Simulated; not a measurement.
# C2H6OSSi: what the fields show

```yaml
atoms:
  - { symbol: O, position_ang: [0.7417, 1.4151, 0.7279] }
  - { symbol: C, position_ang: [0.4008, 0.1498, 0.2671] }
  - { symbol: S, position_ang: [1.5090, -1.1843, 0.7234] }
  - { symbol: C, position_ang: [-1.0720, -0.2833, 0.4407] }
  - { symbol: Si, position_ang: [-0.5550, -0.0112, -1.3210] }
  - { symbol: H, position_ang: [0.7662, 1.3833, 1.6931] }
  - { symbol: H, position_ang: [2.5561, -0.8058, -0.0287] }
  - { symbol: H, position_ang: [-1.6935, 0.4974, 0.8713] }
  - { symbol: H, position_ang: [-1.2704, -1.2708, 0.8447] }
  - { symbol: H, position_ang: [-1.0472, 1.2100, -1.9918] }
  - { symbol: H, position_ang: [-0.2703, -1.1572, -2.2060] }
```

Geometry: PBE0-D4/def2-TZVP.

Level of theory: RKS PBE0-D4/def2-TZVPP.

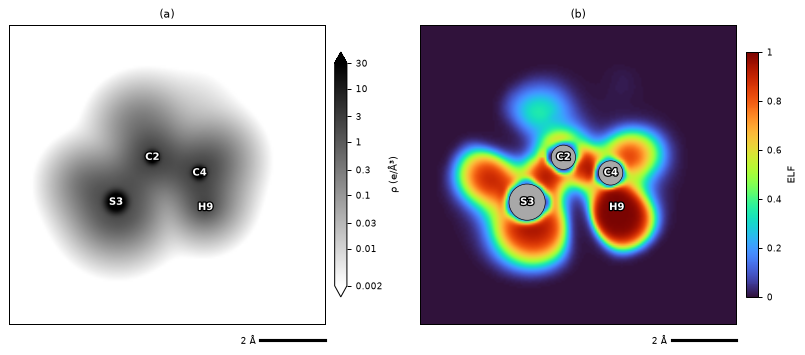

Figure 1. (a) total electron density; (b) ELF on the plane of atoms C2, C4 and H9. Grey discs cover the atomic cores in the ELF map.

Question: What do the fields say about this system?

Answer: Atoms in the plane: C, S and H.
C–C (1.55 Å): the density is about 1.6 e/Å³ at the midpoint; the ELF peaks at about 0.95 between the atoms: a shared electron pair.
C–S (1.79 Å): ρ is about 1.3 e/Å³ halfway; the ELF peaks at about 0.90 between the atoms (localised, covalent bonding).
C–H (1.09 Å): the density is about 2 e/Å³ at the midpoint; the ELF climbs to about 1 towards the hydrogen, as it does in any bond to H: a covalent bond by its length.
The ELF also peaks beside S3, away from the bonds: lone-pair regions.

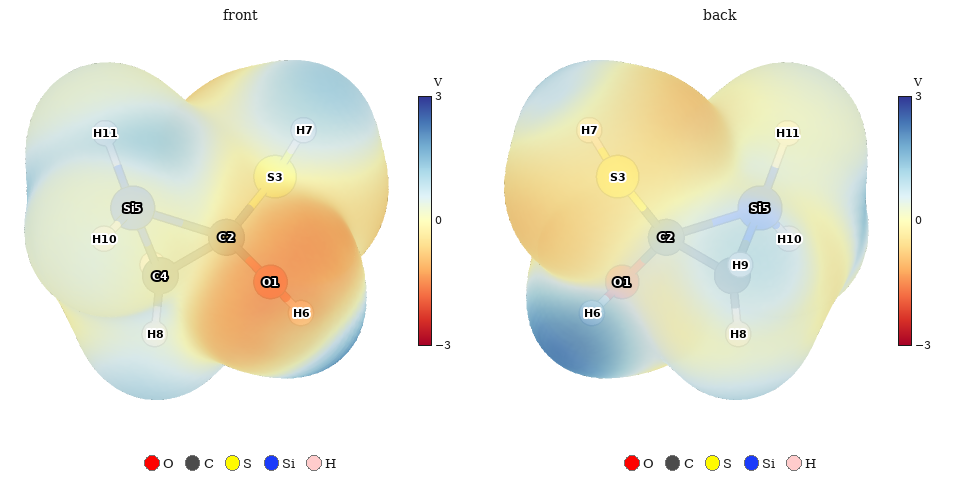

Figure 2. The molecular electrostatic potential painted on the density surface at 0.002 e/bohr³, seen from the front and from behind; red is negative and blue positive.

Question: Which sites attract a positive test charge, and which a negative one?

Answer: A positive charge is drawn to the negative regions and a negative charge to the positive ones. The most negative region (about −1.4 V) lies over O1, the most positive (about +2.2 V) over H6. O1 is a likely acceptor of a hydrogen bond.

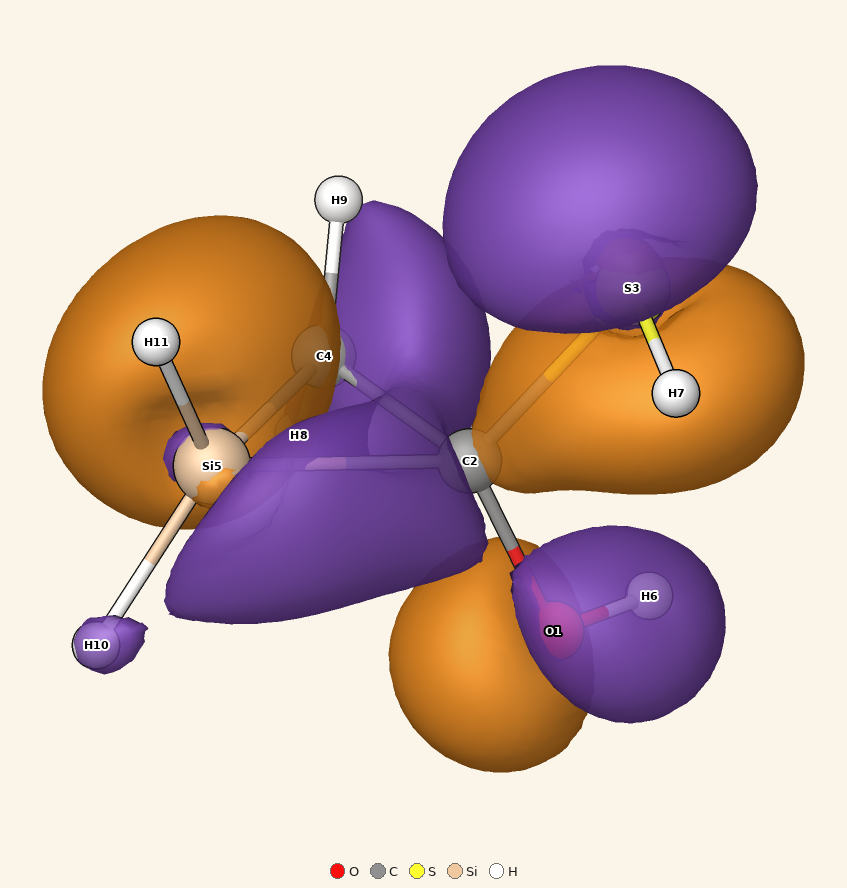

Figure 3. The HOMO−1 at ±0.1 Å⁻³ᐟ² (orange and purple are the two phases), seen from one side.

Question: Describe this orbital and give its energy.

Answer: By Hirshfeld shares it lies mainly on S3 (about 30 %), O1 (about 20 %), C4 (about 20 %), Si5 (about 15 %) and C2 (about 10 %). Its energy is −7.49 eV.

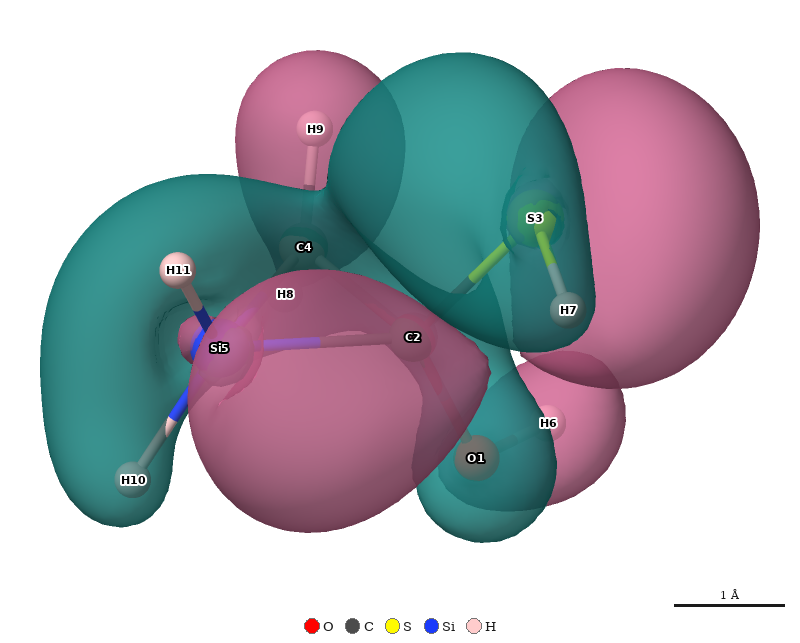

Figure 4. The HOMO at ±0.06 Å⁻³ᐟ² (teal and pink are the two phases), seen from one side.

Question: Where does this orbital lie, and at what energy?

Answer: It lies mainly on S3 (about 45 %), Si5 (about 20 %), C2 (about 15 %) and C4 (about 5 %). Its energy is −6.70 eV.

Cost: the PBE0-D4/def2-TZVPP single point behind this (11 atoms in its input) needed 3.9 s (wall time) on 4 threads of Arm Neoverse V2. Command: `dft run in.yaml --threads 4 --pin off --events-out ev --progress --plain --max-ram 10444MiB`. The host was shared with other jobs. The program was a development build.
